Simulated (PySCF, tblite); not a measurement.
# C7H14Se: geometry, infrared bands and NMR shifts

What infrared bands and NMR shifts should C7H14Se (`CC/C=C/C[C@H](C)[SeH]`) show?

Programs: tblite 0.8.0 and PySCF 2.14.0, with density-fitted response routines of our own. Each step states its level of theory. These are calculated values for one molecule in the gas phase, unless marked as measured. Atoms are numbered from 0 throughout.

## (1) Starting geometry

22 atoms, charge 0, multiplicity 1; geometry from: force field or distance geometry start.

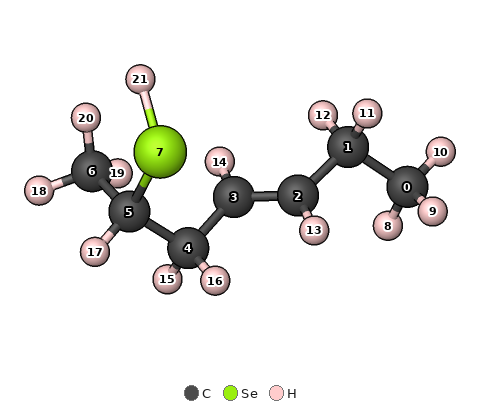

As it starts; carbon dark grey, selenium green, hydrogen pink, atoms numbered.

## (2) Optimising the geometry with GFN2-xTB

What the job is given:

```
{"job": {"kind": "relax", "xc": "GFN2-xTB", "basis": "xTB"}, "charge": 0, "multiplicity": 1}
C      3.520100     0.216100    -0.157000
C      2.174000     0.950000    -0.139900
C      1.152300     0.043600     0.420400
C      0.056900    -0.311300    -0.266800
C     -0.901200    -1.225200     0.415900
C     -2.246400    -0.537200     0.495600
C     -2.733900    -0.204800    -0.880100
Se    -2.138800     1.091300     1.568900
H      3.395400    -0.773100    -0.630200
H      3.807100     0.082900     0.892900
H      4.248700     0.815800    -0.723700
H      2.268300     1.873500     0.478300
H      1.854600     1.241400    -1.149900
H      1.300500    -0.328200     1.435200
H     -0.056300     0.082300    -1.258000
H     -1.023800    -2.114900    -0.239900
H     -0.541300    -1.530900     1.427500
H     -2.944100    -1.284600     0.945200
H     -3.672600    -0.769300    -1.125100
H     -1.981000    -0.450500    -1.638400
H     -3.029900     0.881900    -0.918200
H     -2.519000     2.270500     0.661200
```

Run with:

```
OMP_NUM_THREADS=1 python probes_run.py task.json out
```

This one command runs all jobs of the session in turn.

Log:

```text
step      E/eV     max force
  0    -686.94178    2.547
  1    -687.12306    2.176
  2    -687.22939    0.787
  3    -687.29777    0.605
  4    -687.35640    0.545
  5    -687.38948    0.529
  6    -687.42719    0.402
  7    -687.44469    0.285
  8    -687.45807    0.302
  9    -687.46744    0.230
 10    -687.47447    0.217
 11    -687.47904    0.204
 12    -687.48332    0.175
 13    -687.48813    0.160
 14    -687.49281    0.144
 15    -687.49630    0.121
 16    -687.49865    0.112
 17    -687.50055    0.124
 18    -687.50260    0.119
 19    -687.50504    0.107
 20    -687.50778    0.112
 21    -687.51051    0.104
 22    -687.51302    0.112
 23    -687.51528    0.108
 24    -687.51715    0.100
 25    -687.51853    0.104
 26    -687.51962    0.095
 27    -687.52083    0.086
 28    -687.52239    0.103
 29    -687.52420    0.107
 30    -687.52601    0.117
 31    -687.52797    0.111
 32    -687.53041    0.143
 33    -687.53316    0.175
 34    -687.53566    0.143
 35    -687.53773    0.103
 36    -687.53986    0.134
 37    -687.54270    0.236
 38    -687.54599    0.351
 39    -687.55223    0.247
 40    -687.56343    0.134
 41    -687.56806    0.172
 42    -687.57512    0.205
 43    -687.58001    0.179
 44    -687.58264    0.199
 45    -687.58379    0.287
 46    -687.58740    0.104
 47    -687.58876    0.086
 48    -687.59217    0.077
 49    -687.59369    0.093
 50    -687.59559    0.102
 51    -687.59688    0.090
 52    -687.59856    0.080
 53    -687.59954    0.072
 54    -687.60057    0.065
 55    -687.60138    0.071
 56    -687.60217    0.060
 57    -687.60284    0.065
 58    -687.60336    0.047
 59    -687.60377    0.053
 60    -687.60420    0.054
 61    -687.60470    0.062
 62    -687.60532    0.058
 63    -687.60589    0.055
 64    -687.60637    0.050
 65    -687.60698    0.052
 66    -687.60779    0.071
 67    -687.60873    0.077
 68    -687.60985    0.085
 69    -687.61117    0.098
 70    -687.61295    0.119
 71    -687.61501    0.132
 72    -687.61790    0.094
 73    -687.62018    0.113
 74    -687.62179    0.115
 75    -687.62401    0.132
 76    -687.62546    0.181
 77    -687.62825    0.126
 78    -687.63113    0.132
 79    -687.63559    0.158
 80    -687.64091    0.240
 81    -687.64484    0.125
 82    -687.64808    0.140
 83    -687.65223    0.161
 84    -687.65722    0.190
 85    -687.66703    0.231
 86    -687.67328    0.204
 87    -687.67700    0.259
 88    -687.68204    0.206
 89    -687.68452    0.167
 90    -687.68744    0.115
 91    -687.68967    0.114
 92    -687.69139    0.082
 93    -687.69326    0.088
 94    -687.69536    0.106
 95    -687.69803    0.153
 96    -687.70089    0.181
 97    -687.70344    0.116
 98    -687.70520    0.088
 99    -687.70687    0.095
100    -687.70884    0.145
101    -687.71138    0.138
102    -687.71365    0.108
103    -687.71524    0.069
104    -687.71626    0.082
105    -687.71723    0.075
106    -687.71821    0.059
107    -687.71881    0.051
108    -687.71932    0.056
109    -687.71979    0.059
110    -687.72022    0.056
111    -687.72064    0.054
112    -687.72109    0.053
113    -687.72154    0.056
114    -687.72202    0.062
115    -687.72251    0.056
116    -687.72298    0.041
117    -687.72340    0.034
118    -687.72378    0.037
119    -687.72413    0.042
120    -687.72449    0.048
121    -687.72489    0.048
122    -687.72534    0.045
123    -687.72578    0.055
124    -687.72619    0.050
125    -687.72656    0.038
126    -687.72693    0.034
127    -687.72724    0.032
128    -687.72744    0.031
129    -687.72760    0.026
130    -687.72776    0.027
131    -687.72791    0.018
132    -687.72801    0.015
133    -687.72807    0.015
134    -687.72812    0.015
135    -687.72819    0.017
136    -687.72827    0.018
137    -687.72836    0.019
138    -687.72843    0.022
139    -687.72853    0.022
140    -687.72872    0.033
141    -687.72906    0.049
142    -687.72955    0.050
143    -687.73003    0.039
144    -687.73041    0.041
145    -687.73075    0.047
146    -687.73114    0.062
147    -687.73157    0.059
148    -687.73187    0.039
149    -687.73201    0.029
150    -687.73208    0.031
151    -687.73216    0.024
152    -687.73224    0.026
153    -687.73236    0.024
154    -687.73245    0.028
155    -687.73258    0.022
156    -687.73270    0.024
157    -687.73282    0.024
158    -687.73291    0.020
159    -687.73299    0.021
160    -687.73306    0.017
161    -687.73313    0.016
162    -687.73317    0.015
163    -687.73321    0.017
164    -687.73325    0.017
165    -687.73331    0.017
166    -687.73337    0.018
167    -687.73344    0.018
168    -687.73353    0.021
169    -687.73363    0.024
170    -687.73376    0.035
171    -687.73391    0.035
172    -687.73406    0.030
173    -687.73418    0.029
174    -687.73428    0.029
175    -687.73436    0.027
176    -687.73443    0.023
177    -687.73449    0.018
178    -687.73455    0.019
179    -687.73464    0.023
180    -687.73475    0.027
181    -687.73489    0.028
182    -687.73502    0.036
183    -687.73516    0.035
184    -687.73534    0.034
185    -687.73550    0.028
186    -687.73562    0.020
187    -687.73570    0.017
188    -687.73578    0.021
189    -687.73584    0.019
190    -687.73588    0.009
```

Along the way: (not every step is listed)

| step | energy from step 0 (eV) | largest force (eV/Å) |
| --- | --- | --- |
| 0 | 0.0000 | 2.5474 |
| 1 | -0.1813 | 2.1756 |
| 2 | -0.2876 | 0.7871 |
| 3 | -0.3560 | 0.6048 |
| 4 | -0.4146 | 0.5454 |
| 5 | -0.4477 | 0.5292 |
| 6 | -0.4854 | 0.4024 |
| 7 | -0.5029 | 0.2848 |
| 8 | -0.5163 | 0.3017 |
| 25 | -0.5768 | 0.1038 |
| 42 | -0.6333 | 0.2052 |
| 59 | -0.6620 | 0.0534 |
| 76 | -0.6837 | 0.1813 |
| 93 | -0.7515 | 0.0878 |
| 110 | -0.7784 | 0.0556 |
| 127 | -0.7855 | 0.0321 |
| 144 | -0.7886 | 0.0407 |
| 161 | -0.7913 | 0.0161 |
| 178 | -0.7928 | 0.0190 |
| 185 | -0.7937 | 0.0281 |
| 186 | -0.7938 | 0.0204 |
| 187 | -0.7939 | 0.0173 |
| 188 | -0.7940 | 0.0206 |
| 189 | -0.7941 | 0.0187 |
| 190 | -0.7941 | 0.0090 |

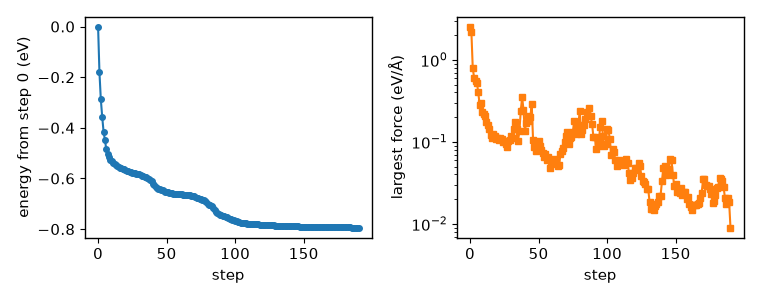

Energy and force, step by step.

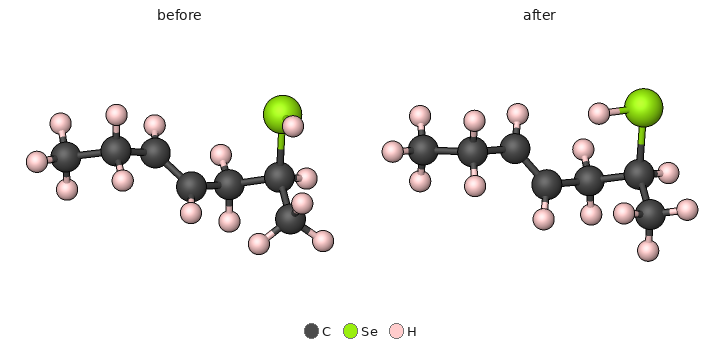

Before and after, at one scale.

Close pairs (by a distance rule), those that changed most:

| bond | before (Å) | after (Å) | change (Å) |
| --- | --- | --- | --- |
| Se7–H21 | 1.536 | 1.445 | -0.091 |
| C5–Se7 | 1.953 | 1.996 | +0.042 |
| C6–H20 | 1.127 | 1.088 | -0.039 |
| C6–H18 | 1.122 | 1.089 | -0.033 |
| C4–H16 | 1.116 | 1.092 | -0.024 |
| C1–H11 | 1.115 | 1.094 | -0.022 |
| C5–C6 | 1.497 | 1.518 | +0.021 |
| C5–H17 | 1.117 | 1.096 | -0.021 |

The end geometry stands in the next job.

## (3) Infrared spectrum with GFN2-xTB

What the job is given:

```
{"job": {"kind": "ir", "xc": "GFN2-xTB", "basis": "xTB"}, "charge": 0, "multiplicity": 1}
C      3.492172     0.267491    -0.098107
C      2.132981     0.941045    -0.290002
C      1.048825     0.158656     0.379226
C      0.071107    -0.468976    -0.255922
C     -1.010362    -1.244394     0.426788
C     -2.351984    -0.503934     0.450187
C     -2.839757    -0.082775    -0.924157
Se    -2.264577     1.072910     1.670007
H      3.486615    -0.724786    -0.543775
H      3.722419     0.168173     0.960282
H      4.276388     0.855345    -0.569209
H      2.170637     1.945796     0.140506
H      1.917839     1.035809    -1.356348
H      1.120333     0.092990     1.458255
H      0.009270    -0.417728    -1.335315
H     -1.164951    -2.193239    -0.095823
H     -0.713712    -1.465016     1.454621
H     -3.101705    -1.140881     0.933212
H     -2.896766    -0.950510    -1.580064
H     -2.165065     0.646758    -1.367798
H     -3.829282     0.364685    -0.855421
H     -1.120833     1.661966     1.012647
```

Log:

```text
mode    cm-1     km/mol
  1      34.3      0.42
  2      56.8      0.35
  3      74.5      0.04
  4     107.2      0.07
  5     171.3     26.44
  6     190.6      0.85
  7     224.4      0.52
  8     240.2      0.85
  9     264.2      0.87
 10     288.6      1.58
 11     327.6      0.17
 12     387.7      1.70
 13     469.6      0.07
 14     500.5      1.51
 15     545.5      1.11
 16     698.1      6.83
 17     764.5      0.85
 18     823.6      6.01
 19     893.5      5.23
 20     902.9      1.74
 21     955.8      8.88
 22    1006.1      7.09
 23    1020.3      6.60
 24    1023.4     17.92
 25    1055.5      1.22
 26    1081.2      2.69
 27    1103.3      1.28
 28    1140.1     19.08
 29    1153.7      5.49
 30    1181.2      4.48
 31    1214.5     29.36
 32    1238.5      6.02
 33    1267.5      7.19
 34    1277.1      6.00
 35    1292.7      0.87
 36    1319.7      0.26
 37    1342.6      1.24
 38    1407.6      7.63
 39    1409.6      1.03
 40    1465.6      4.02
 41    1481.4      0.57
 42    1486.6      6.26
 43    1494.0      1.90
 44    1499.9      3.38
 45    1504.5      2.24
 46    1727.9      2.65
 47    2053.3    320.87
 48    2911.4     31.59
 49    2944.9     40.40
 50    2953.5     35.51
 51    2978.1     23.25
 52    2981.9     24.22
 53    3011.7     41.21
 54    3026.7     22.85
 55    3033.7     12.24
 56    3034.3     30.39
 57    3034.5     45.14
 58    3039.3     27.28
 59    3045.4     20.98
 60    3058.6     90.12
```

The strongest bands and the atoms that carry them (share of the mass-weighted mode):

| cm⁻¹ | km/mol | atoms |
| --- | --- | --- |
| 2053 | 320.9 | H21 99 % |
| 2911 | 31.6 | H17 92 % |
| 2945 | 40.4 | H15 91 % |
| 2954 | 35.5 | H11 89 % |
| 3012 | 41.2 | H18 91 % |
| 3034 | 30.4 | H9 56 %, H8 22 % |
| 3034 | 45.1 | H10 56 %, H8 33 % |
| 3059 | 90.1 | H14 75 %, H13 15 % |

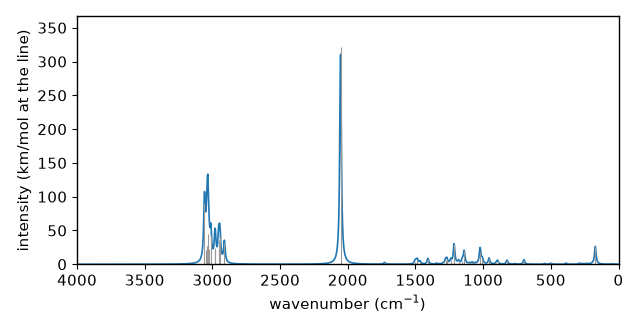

The infrared spectrum from these modes, unscaled. Lines are broadened to a width of 14 cm⁻¹ (Lorentzian).

## (4) NMR shieldings: PBE0/pcSseg-1

Same as in step 3 but for these lines:

```diff
@@ -1,2 +1,2 @@
-{"job": {"kind": "ir", "xc": "GFN2-xTB", "basis": "xTB"}, "charge": 0, "multiplicity": 1}
+{"job": {"kind": "nmr", "xc": "PBE0", "basis": "pcSseg-1"}, "charge": 0, "multiplicity": 1}
 C      3.492172     0.267491    -0.098107
```

Level: GIAO PBE0/pcSseg-1 NMR shielding, non-relativistic, gas phase.

Log:

```text
coarse grid: 78200 points
cycle   1  E = -2675.7326785866  dE = -3.128e-01  |g| = 7.634e-01  |ddm| = 4.104e+00
cycle   2  E = -2675.7388603875  dE = -6.182e-03  |g| = 5.411e-01  |ddm| = 7.879e-01
cycle   3  E = -2675.7882545134  dE = -4.939e-02  |g| = 1.193e-01  |ddm| = 4.881e-01
cycle   4  E = -2675.7917139098  dE = -3.459e-03  |g| = 2.801e-02  |ddm| = 1.451e-01
cycle   5  E = -2675.7919155021  dE = -2.016e-04  |g| = 1.096e-02  |ddm| = 3.880e-02
cycle   6  E = -2675.7919427200  dE = -2.722e-05  |g| = 1.550e-03  |ddm| = 9.753e-03
cycle   7  E = -2675.7919431543  dE = -4.343e-07  |g| = 9.880e-04  |ddm| = 2.482e-03
final grid: 166744 points
cycle   8  E = -2675.7918963982  dE =  4.097e-07  |g| = 1.783e-03  |ddm| = 4.138e-03
cycle   9  E = -2675.7918944190  dE =  1.979e-06  |g| = 3.280e-03  |ddm| = 4.430e-03
cycle  10  E = -2675.7918972368  dE = -2.818e-06  |g| = 1.189e-04  |ddm| = 2.852e-03
cycle  11  E = -2675.7918972398  dE = -3.062e-09  |g| = 1.088e-05  |ddm| = 1.264e-04
cycle  12  E = -2675.7918972398  dE = -1.637e-11  |g| = 5.816e-06  |ddm| = 1.920e-05
converged SCF energy = -2675.7918972398

GIAO shielding tensors (ppm)
atom      isotropic    diamagn.    paramagn.     s11        s22        s33       span
  0 C      168.984     244.956     -75.972    156.597    164.130    186.225     29.628
  1 C      154.630     247.495     -92.866    143.902    149.500    170.487     26.585
  2 C       37.684     258.153    -220.470    -76.979     49.479    140.551    217.530
  3 C       56.476     258.250    -201.774    -52.885     70.914    151.398    204.283
  4 C      141.090     247.501    -106.412    130.381    138.361    154.527     24.147
  5 C      140.029     247.955    -107.926    118.483    142.410    159.193     40.710
  6 C      159.032     247.560     -88.528    136.081    154.404    186.610     50.529
  7 Se    1727.474    2999.593   -1272.119   1201.702   1753.518   2227.202   1025.499
  8 H       30.813      28.858       1.955     26.664     29.557     36.218      9.554
  9 H       30.579      28.237       2.342     26.499     29.111     36.127      9.628
 10 H       30.452      26.235       4.217     26.052     27.415     37.888     11.836
 11 H       29.388      30.508      -1.120     24.707     29.274     34.184      9.477
 12 H       29.659      31.944      -2.285     25.303     30.315     33.360      8.057
 13 H       25.693      35.126      -9.433     21.931     24.090     31.057      9.126
 14 H       25.984      35.384      -9.400     22.580     25.366     30.005      7.425
 15 H       29.064      31.559      -2.495     24.565     27.388     35.238     10.672
 16 H       29.328      32.294      -2.966     25.789     27.581     34.613      8.824
 17 H       28.734      31.487      -2.752     24.881     26.160     35.162     10.281
 18 H       30.464      29.802       0.662     25.642     27.076     38.675     13.033
 19 H       30.396      30.534      -0.138     26.677     29.823     34.690      8.013
 20 H       29.959      28.964       0.995     24.974     28.377     36.528     11.554
 21 H       29.121      30.704      -1.583     19.924     27.555     39.884     19.960
```

Run time: 76 s. Hardware: 1 thread of Arm Neoverse N1, shared host; peak memory 1 GiB.

Shifts follow as δ = σ(reference) − σ, with reference shieldings (ppm) from runs at the same level and on the same kind of geometry: 1H TMS 31.72, 13C TMS 186.9, 77Se Me2Se 1758. The references are single molecules in the gas phase. Atoms listed in one row are averaged.

| atoms | environment | σ (ppm) | δ (ppm) |
| --- | --- | --- | --- |
| C2 | alkene CH | 37.7 | 149.2 |
| C3 | alkene CH | 56.5 | 130.4 |
| C5 | sp3 CH bonded to Se | 140.0 | 46.9 |
| C4 | allylic sp3 CH2 | 141.1 | 45.8 |
| C1 | allylic sp3 CH2 | 154.6 | 32.3 |
| C6 | methyl carbon | 159.0 | 27.9 |
| C0 | methyl carbon | 169.0 | 17.9 |
| H13 | hydrogen on an alkene CH | 25.69 | 6.02 |
| H14 | hydrogen on an alkene CH | 25.98 | 5.73 |
| H17 | hydrogen on an sp3 CH bonded to Se | 28.73 | 2.98 |
| H15 | hydrogen on an allylic sp3 CH2 | 29.06 | 2.65 |
| H21 | hydrogen on a selenium bonded to C | 29.12 | 2.60 |
| H16 | hydrogen on an allylic sp3 CH2 | 29.33 | 2.39 |
| H11 | hydrogen on an allylic sp3 CH2 | 29.39 | 2.33 |
| H12 | hydrogen on an allylic sp3 CH2 | 29.66 | 2.06 |
| H18, H19, H20 | hydrogen on a methyl carbon | 30.27 | 1.44 |
| H8, H9, H10 | hydrogen on a methyl carbon | 30.61 | 1.10 |
| Se7 | selenium bonded to C, H | 1727 | 31 |

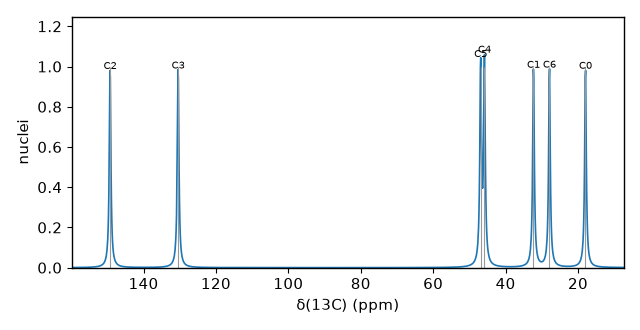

13C lines at the computed shifts, without couplings. Lines are broadened to a width of 0.53 ppm (Lorentzian).

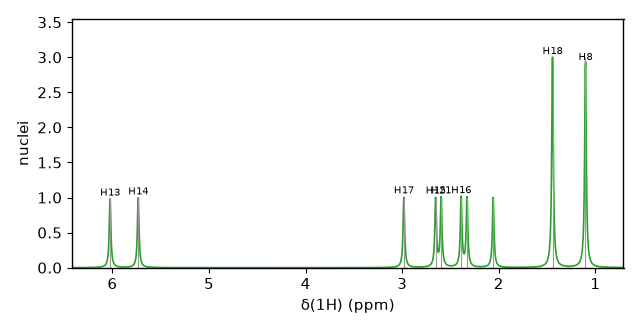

1H lines at the computed shifts, without couplings. Lines are broadened to a width of 0.02 ppm (Lorentzian).

The run also stored atomic charges by several schemes (e):

```csv
atoms,Mulliken,IAO,Hirshfeld,ESP fit
C0,-0.28,-0.41,-0.12,-0.24
C1,-0.20,-0.25,-0.07,0.08
C2,-0.17,-0.14,-0.04,-0.15
C3,-0.19,-0.16,-0.05,-0.09
C4,-0.09,-0.26,-0.08,-0.60
C5,-0.40,-0.18,-0.02,-0.02
C6,-0.18,-0.42,-0.13,-0.60
Se7,-0.14,-0.05,-0.03,-0.25
```

ESP fit charges:

C0 -0.24; C1 0.08; C2 -0.15; C3 -0.09; C4 -0.60; C5 -0.02; C6 -0.60; Se7 -0.25; H8 0.06; H9 0.07; H10 0.07; H11 0.03; H12 0.00; H13 0.12; H14 0.17; H15 0.23; H16 0.19; H17 0.23; H18 0.20; H19 0.17; H20 0.17; H21 0.16

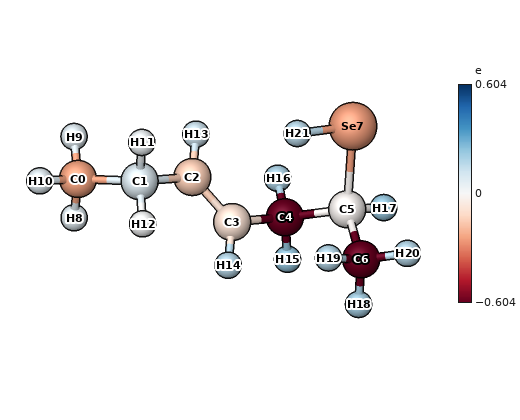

ESP fit charges, as colours on the atoms.

Mayer bond orders: C0–C1 1.04, C1–C2 1.04, C2–C3 1.86, C3–C4 1.04, C4–C5 0.99, C5–C6 0.99, C5–Se7 1.02.

## (5) Results

| quantity | value |
| --- | --- |
| strongest single infrared mode (GFN2-xTB) | 2053 cm⁻¹, 321 km/mol |
| zero-point energy (GFN2-xTB) | 117.5 kcal/mol |
| 13C shifts against TMS (PBE0/pcSseg-1) | 149.2, 130.4, 46.9, 45.8, 32.3, 27.9, 17.9 ppm |
| 1H shifts against TMS (PBE0/pcSseg-1, means over atoms taken as alike) | 6.02, 5.73, 2.98, 2.65, 2.60, 2.39, 2.33, 2.06, 1.44, 1.10 ppm |
| 77Se shifts against Me2Se (PBE0/pcSseg-1) | 31 ppm |

The optimisation took 190 steps and gained 0.794 eV; among the close pairs (by a distance rule), Se7–H21 changed most, from 1.536 to 1.445 Å. No mode is imaginary among the 60: a minimum at this level. The strongest single mode, at 2053 cm⁻¹, moves mainly H21. GFN2-xTB is a fitted tight-binding method: band positions and strengths are rough. Its intensities can rank the bands wrongly. At PBE0/pcSseg-1: Shielding is most anisotropic at Se7 (span 1026 ppm, paramagnetic term -1272 ppm). Spin-orbit coupling is left out, which matters for shieldings and couplings at and beside the heavy atoms.
